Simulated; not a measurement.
Run report: CH6O2SSi, geometry relaxation (part 2 of 2)

CH6O2SSi; RKS PBE0-D4/def2-SVP. The input holds or restrains some coordinates.

Geometry of the input (Å):
```
H  1.2710  0.0842  0.8380
Si 0.7072  1.1224  -0.5325
C  -0.8412  0.1036  -0.3874
S  -2.4027  0.8876  -0.4290
O  -0.8638  -1.1018  0.1014
H  0.0723  -1.2940  0.6168
O  1.2957  -1.1026  1.3151
H  1.4967  0.4926  -1.5972
H  0.3472  2.4822  -0.9068
H  -3.0729  -0.1161  0.1426
H  1.9907  -1.5582  0.8390
```

```
  distance O 4 - H 5 held at 1.085754 Å   reaction = -1.4634e-1 eV/Å
  distance H 0 - O 6 held at 1.279347 Å   reaction = +1.4897e0 eV/Å
  distance H 0 - Si 1 held at 1.809420 Å   reaction = -1.0486e-1 eV/Å
  distance H 5 - O 6 held at 1.421606 Å   reaction = +7.1177e-1 eV/Å
1132 factors; integrals over basis functions are off by at most 4.8e-4 eV
mean field -23917.08334113 eV, -878.9366012052 hartree, gradient 1.7e-5 eV, S^2 0.000000; 1 other end points of the search recorded, 0 dependent functions left out
the calculation of the forces begins
reference -23917.08336627 eV, -878.9366021292 hartree; 29, 29 occupied and 79, 79 virtual orbitals, 1132 factors
Total energy: -23917.30457165 eV, -878.9447312769 hartree
Atom 0 at     1.460833     0.065016     0.908483 Å, force    -0.035846    -1.485773     0.499319 eV/Å
Atom 1 at     0.787155     1.119252    -0.398706 Å, force    -0.019594     0.064696    -0.075176 eV/Å
Atom 2 at    -0.870743     0.136887    -0.204209 Å, force     0.005542     0.001951     0.000182 eV/Å
Atom 3 at    -2.366188     0.866182    -0.638713 Å, force    -0.033706     0.018602    -0.004730 eV/Å
Atom 4 at    -0.899852    -1.017320     0.323085 Å, force    -0.122703     0.037057    -0.065657 eV/Å
Atom 5 at     0.086868    -1.254290     0.709208 Å, force     0.782967     0.009296     0.345522 eV/Å
Atom 6 at     1.391750    -1.161516     1.265661 Å, force    -0.569512     1.382593    -0.696401 eV/Å
Atom 7 at     1.251382     0.436472    -1.664683 Å, force    -0.006811     0.005756     0.000060 eV/Å
Atom 8 at     0.283918     2.464368    -0.852030 Å, force     0.001979    -0.005305    -0.006091 eV/Å
Atom 9 at    -3.176074    -0.098001    -0.128067 Å, force    -0.002025    -0.015536     0.001035 eV/Å
Atom 10 at     2.051152    -1.557149     0.679973 Å, force    -0.000291    -0.013338     0.001936 eV/Å
Dipole moment:    -0.398468    -0.169407    -0.210948 e Å
```

Trajectory as extended XYZ (Å, eV, eV/Å), 8 frames, from step=1 to step=8
```
11
Properties=species:S:1:pos:R:3:forces:R:3 step=1 energy=-23917.08566
H     1.2710    0.0842    0.8380    0.2972  -1.5592   0.9024
Si    0.7072    1.1224   -0.5325    0.5587  -0.3029   0.5507
C    -0.8412    0.1036   -0.3874   -1.1373  -0.9413   0.9897
S    -2.4027    0.8876   -0.4290    0.4786   0.3423  -0.6009
O    -0.8638   -1.1018    0.1014    0.1580   0.9365  -0.5216
H     0.0723   -1.2940    0.6168    0.6554   0.0892   0.1109
O     1.2957   -1.1026    1.3151   -1.0848   1.4685  -0.6361
H     1.4967    0.4926   -1.5972    0.2336  -0.2592  -0.5413
H     0.3472    2.4822   -0.9068   -0.3148   0.6651  -0.2673
H    -3.0729   -0.1161    0.1426   -0.2459  -0.4004   0.2986
H     1.9907   -1.5582    0.8390    0.4013  -0.0387  -0.2849
11
Properties=species:S:1:pos:R:3:forces:R:3 step=2 energy=-23917.15313
H     1.3104    0.0961    0.9195    0.2125  -1.6340   0.5856
Si    0.7416    1.1022   -0.4727    0.3012   0.3452   0.3485
C    -0.8557    0.1434   -0.2604   -1.0625  -1.0653  -0.8556
S    -2.4401    0.8545   -0.5975    0.7822  -0.3762   0.6432
O    -0.8676   -1.0918    0.1180   -0.0626   1.0723   0.1217
H     0.0914   -1.3169    0.5746    0.5618   0.1905   0.3448
O     1.3073   -1.1293    1.2869   -0.4258   1.1856  -0.8431
H     1.4520    0.4439   -1.6127   -0.0997  -0.1485  -0.1011
H     0.3313    2.4659   -0.8974   -0.0998   0.1737  -0.0913
H    -3.1106   -0.0581    0.1630   -0.0472   0.0905  -0.2528
H     2.0402   -1.5099    0.7787   -0.0601   0.1662   0.1000
11
Properties=species:S:1:pos:R:3:forces:R:3 step=3 energy=-23917.22610
H     1.3304    0.0970    0.9207    0.0823  -1.6328   0.5532
Si    0.7433    1.1005   -0.4657    0.2978   0.2798   0.1029
C    -0.8586    0.1236   -0.3169   -1.0310  -0.8428   0.2394
S    -2.4325    0.8771   -0.5564    0.6486  -0.3992   0.2085
O    -0.8825   -1.0818    0.1489    0.0253   0.9776  -0.3301
H     0.0861   -1.2982    0.5891    0.5674   0.1099   0.3383
O     1.3147   -1.1296    1.2841   -0.4756   1.2557  -0.7810
H     1.4489    0.4355   -1.6078   -0.0420  -0.0643  -0.1138
H     0.3276    2.4672   -0.8939   -0.0751   0.1027  -0.1147
H    -3.1183   -0.0812    0.1282    0.0153   0.1044  -0.1503
H     2.0410   -1.5100    0.7696   -0.0130   0.1090   0.0476
11
Properties=species:S:1:pos:R:3:forces:R:3 step=4 energy=-23917.24865
H     1.4102    0.0329    0.8855    0.0956  -1.5864   0.9391
Si    0.7763    1.1577   -0.3823   -0.3946   0.3239  -0.3562
C    -0.8600    0.1343   -0.2224   -0.3021   0.1641  -0.0434
S    -2.3779    0.9095   -0.5681    0.2075  -0.2977   0.0617
O    -0.8968   -1.0371    0.2697    0.0304   0.1389  -0.0680
H     0.0885   -1.2831    0.6537    0.6043  -0.0505   0.2945
O     1.3707   -1.1895    1.2606   -0.4871   1.7256  -0.9598
H     1.3714    0.4503   -1.5673   -0.0269  -0.0708  -0.1796
H     0.2080    2.4584   -0.9871    0.2843  -0.4118   0.3480
H    -3.1747   -0.0749   -0.0636    0.0754   0.0925  -0.0395
H     2.0845   -1.5586    0.7213   -0.0867  -0.0277   0.0033
11
Properties=species:S:1:pos:R:3:forces:R:3 step=5 energy=-23917.29113
H     1.4016    0.0769    0.9411    0.0257  -1.6068   0.4832
Si    0.7740    1.1197   -0.3978   -0.0887   0.3180  -0.2383
C    -0.8647    0.1227   -0.2442   -0.3475   0.1060   0.0405
S    -2.3832    0.8884   -0.5899    0.1793  -0.2032   0.0731
O    -0.9013   -1.0469    0.2530    0.0003   0.0958  -0.0806
H     0.0842   -1.2856    0.6412    0.6655   0.0240   0.3485
O     1.3609   -1.1628    1.2543   -0.4623   1.4185  -0.7131
H     1.3438    0.4207   -1.6077   -0.0065  -0.0095  -0.0196
H     0.2758    2.4593   -0.9221    0.0897  -0.2408   0.1264
H    -3.1638   -0.0761   -0.0288    0.0312   0.0589  -0.0706
H     2.0729   -1.5164    0.7009   -0.0868   0.0391   0.0505
11
Properties=species:S:1:pos:R:3:forces:R:3 step=6 energy=-23917.30168
H     1.4458    0.0729    0.9238   -0.0320  -1.5107   0.4721
Si    0.7769    1.1170   -0.3939    0.0292   0.0948  -0.0494
C    -0.8772    0.1381   -0.2090    0.0434  -0.0382   0.0542
S    -2.3784    0.8770   -0.6061   -0.0344   0.0470  -0.0662
O    -0.8934   -1.0238    0.3026   -0.1998  -0.0128  -0.0781
H     0.0941   -1.2634    0.6850    0.7564   0.0631   0.3515
O     1.3904   -1.1604    1.2595   -0.5925   1.3906  -0.6570
H     1.2799    0.4169   -1.6317   -0.0092  -0.0211  -0.0402
H     0.2974    2.4545   -0.8806   -0.0292   0.0508  -0.0072
H    -3.1945   -0.0945   -0.1209    0.0329  -0.0362   0.0360
H     2.0592   -1.5343    0.6714    0.0352  -0.0272  -0.0157
11
Properties=species:S:1:pos:R:3:forces:R:3 step=7 energy=-23917.30299
H     1.4610    0.0666    0.9130   -0.0582  -1.4775   0.4762
Si    0.7815    1.1134   -0.3972    0.0597   0.1338  -0.0804
C    -0.8738    0.1333   -0.2016   -0.0529   0.0085  -0.0219
S    -2.3706    0.8662   -0.6330    0.0101   0.0233  -0.0198
O    -0.9012   -1.0192    0.3288   -0.1390   0.0181  -0.0817
H     0.0876   -1.2574    0.7087    0.7855   0.0224   0.3614
O     1.3930   -1.1619    1.2635   -0.5828   1.3726  -0.6694
H     1.2647    0.4463   -1.6631   -0.0204  -0.0477   0.0065
H     0.2938    2.4592   -0.8612   -0.0351   0.0128   0.0162
H    -3.1872   -0.0960   -0.1310    0.0081  -0.0330   0.0247
H     2.0514   -1.5506    0.6731    0.0249  -0.0335  -0.0119
11
Properties=species:S:1:pos:R:3:forces:R:3 step=8 energy=-23917.30455
H     1.4608    0.0650    0.9085   -0.0358  -1.4858   0.4993
Si    0.7872    1.1193   -0.3987   -0.0196   0.0647  -0.0752
C    -0.8707    0.1369   -0.2042    0.0055   0.0020   0.0002
S    -2.3662    0.8662   -0.6387   -0.0337   0.0186  -0.0047
O    -0.8999   -1.0173    0.3231   -0.1227   0.0371  -0.0657
H     0.0869   -1.2543    0.7092    0.7830   0.0093   0.3455
O     1.3918   -1.1615    1.2657   -0.5695   1.3826  -0.6964
H     1.2514    0.4365   -1.6647   -0.0068   0.0058   0.0001
H     0.2839    2.4644   -0.8520    0.0020  -0.0053  -0.0061
H    -3.1761   -0.0980   -0.1281   -0.0020  -0.0155   0.0010
H     2.0512   -1.5571    0.6800   -0.0003  -0.0133   0.0019
```

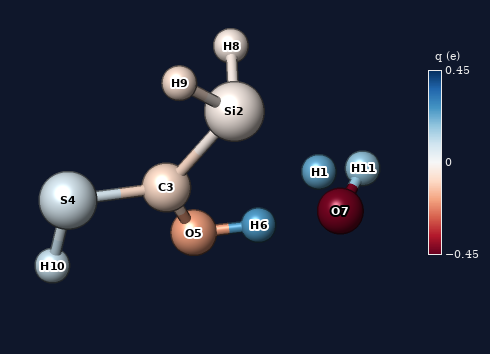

Mulliken charges, as the colour of each atom (ball-and-stick view, seen at a tilt; atoms are numbered from 1 in the order of the input; Mulliken charges depend strongly on the basis). By element: H −0.07 to +0.25, Si −0.03, C −0.08, S +0.07 and O −0.43 to −0.19 e.

Results in brief

- outcome: converged under the restraints of the input
- total energy: −23917.3046 eV
- mean-field energy: −23917.0834 eV
- dispersion energy: −0.2212 eV
- SCF solution under orbital rotations: stable
- largest force (length of the vector) at the end, held atoms and coordinates included: 1.650 eV/Å
- dipole moment: 2.31 D
- wall time: 4.1 s (CPU time 24 s)
- peak memory: 0.27 GiB

Hardware: 8 threads of AMD EPYC 9R45. The host was shared, and the program was a development build.
